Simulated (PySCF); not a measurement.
Run report: C$_{6}$H$_{7}$P, excited-state calculation

The run: excited-state calculation of C$_{6}$H$_{7}$P, SMILES P#CC1=CCCC1. Method and program: TDDFT CAM-B3LYP/def2-SVPD, vertical, gas phase, core orbitals frozen in the response (PySCF 2.14.0).

The geometry comes from this level: GFN2-xTB. It belongs to a series of runs on one base structure; here: benzyl replaced by cyclopentenyl.

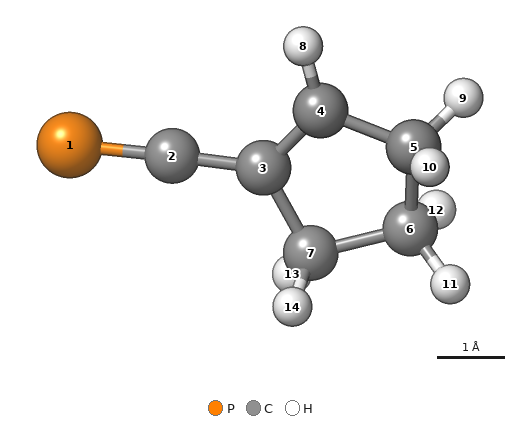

*The structure (ball-and-stick view, seen at a tilt; atoms are numbered from 1 in the order of the input).*

Input file
```
{"job": {"kind": "uv", "xc": "CAM-B3LYP", "basis": "def2-SVPD", "nstates": 8, "ntriplets": 3}, "charge": 0, "multiplicity": 1}
P      3.803453     1.136583    -0.124844
C      2.284690     0.783309    -0.066577
C      0.943348     0.428383    -0.021864
C     -0.087486     1.194771     0.362702
C     -1.392268     0.474493     0.257021
C     -0.980538    -0.992577     0.047244
C      0.467825    -0.939844    -0.460324
H     -0.018436     2.218420     0.687969
H     -2.011236     0.611491     1.145673
H     -1.960344     0.857253    -0.597507
H     -1.637865    -1.509906    -0.649741
H     -1.015628    -1.521397     1.000864
H      1.087720    -1.738558    -0.051764
H      0.516088    -1.002894    -1.551018
```

The first line tells a small driver script what to run in PySCF; the rest is the geometry in Å.

Machine: 1 CPU thread, shared host.

Launch command:
```bash
OMP_NUM_THREADS=1 python <driver script> task.json out
```

Log
```
coarse grid: 12480 points
cycle   1  E = -573.6363235076  dE =  1.123e+00  |g| = 2.457e-01  |ddm| = 6.876e+00
cycle   2  E = -573.6489144886  dE = -1.259e-02  |g| = 1.639e-01  |ddm| = 1.072e+00
cycle   3  E = -573.6543467364  dE = -5.432e-03  |g| = 8.665e-02  |ddm| = 4.395e-01
cycle   4  E = -573.6560502342  dE = -1.703e-03  |g| = 4.323e-02  |ddm| = 1.861e-01
cycle   5  E = -573.6565623957  dE = -5.122e-04  |g| = 6.943e-03  |ddm| = 7.489e-02
cycle   6  E = -573.6565763331  dE = -1.394e-05  |g| = 2.129e-03  |ddm| = 2.149e-02
cycle   7  E = -573.6565775928  dE = -1.260e-06  |g| = 7.506e-04  |ddm| = 6.030e-03
final grid: 116784 points
cycle   8  E = -573.7446103614  dE = -3.302e-05  |g| = 3.169e-03  |ddm| = 9.744e-02
cycle   9  E = -573.7446097735  dE =  5.879e-07  |g| = 3.522e-03  |ddm| = 1.688e-02
cycle  10  E = -573.7446129211  dE = -3.148e-06  |g| = 8.514e-04  |ddm| = 7.468e-03
cycle  11  E = -573.7446131076  dE = -1.865e-07  |g| = 2.905e-04  |ddm| = 1.562e-03
cycle  12  E = -573.7446131315  dE = -2.390e-08  |g| = 4.362e-05  |ddm| = 5.917e-04
cycle  13  E = -573.7446131321  dE = -6.298e-10  |g| = 1.238e-05  |ddm| = 1.660e-04
```

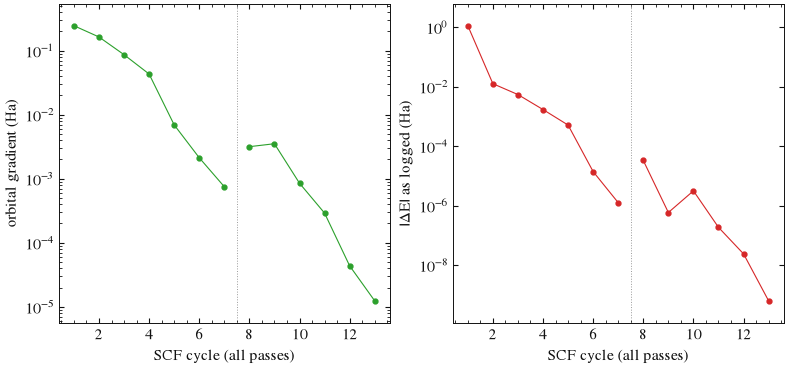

*Convergence of the self-consistent field: orbital gradient and size of the energy change against the SCF cycle. The dotted line marks the change from a coarse to the final integration grid.*

The first 7 cycles use a coarse grid, the final grid takes over at cycle 8, and the field converges after 13 cycles in all.

```
converged SCF energy = -573.7446131321

Static polarisability (au): isotropic 99.749, principal 65.408 81.214 152.624

Singlet excitations
state   eV       nm        f      main configurations
  1   3.7804    328.0   0.00130   H->L+1 0.46, H-1->L 0.46
  2   4.0588    305.5   0.12088   H->L 0.64, H-1->L+1 0.25
  3   4.0657    305.0   0.00420   H-1->L 0.51, H->L+1 0.42
  4   5.8456    212.1   0.57606   H-2->L 0.37, H-1->L+1 0.32, H->L 0.25
  5   6.2112    199.6   0.00954   H->L+2 0.86, H->L+3 0.09
  6   6.6626    186.1   0.00405   H-2->L+1 0.84
  7   6.8307    181.5   0.02177   H-3->L 0.93
  8   6.9414    178.6   0.22106   H-2->L 0.41, H->L+5 0.27, H-1->L+1 0.14

Triplet excitations (Tamm-Dancoff, eV): 2.3984 3.3543 3.4541
```

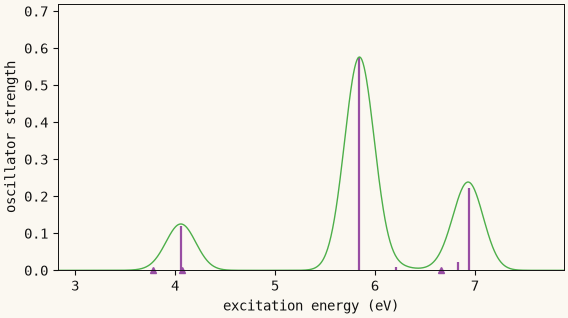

*Computed excitations as sticks (degenerate states added up, dark ones marked on the axis), with a Gaussian envelope of 0.35 eV full width at half maximum, scaled to the tallest.*

Of the 8 states the lowest lies at 3.78 eV (f = 0.001); the strongest line is at 5.85 eV, or 212 nm (f = 0.576).

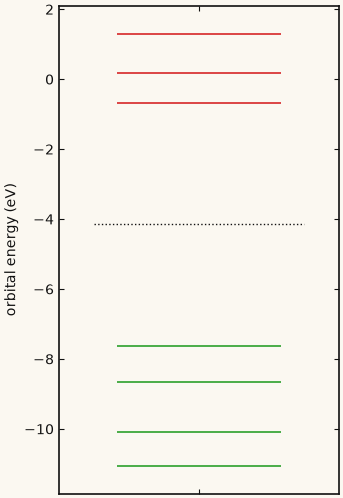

*Orbital energies near the frontier; the dotted line parts filled from empty levels, and levels within 0.02 eV of each other stand side by side.*

Highest filled −7.63 eV, lowest empty −0.67 eV, 6.96 eV apart.

Key numbers

- outcome: converged
- total energy: −573.744613 hartree
- HOMO: −7.63 eV
- LUMO: −0.67 eV
- dipole moment: 1.95 D
- mean polarisability: 99.75 a.u.
- lowest singlet excitation: 3.78 eV
- wall time: 32 s
- peak memory: 0.91 GiB

Hardware used: one thread of Arm Neoverse V1. The machine was shared with other jobs.
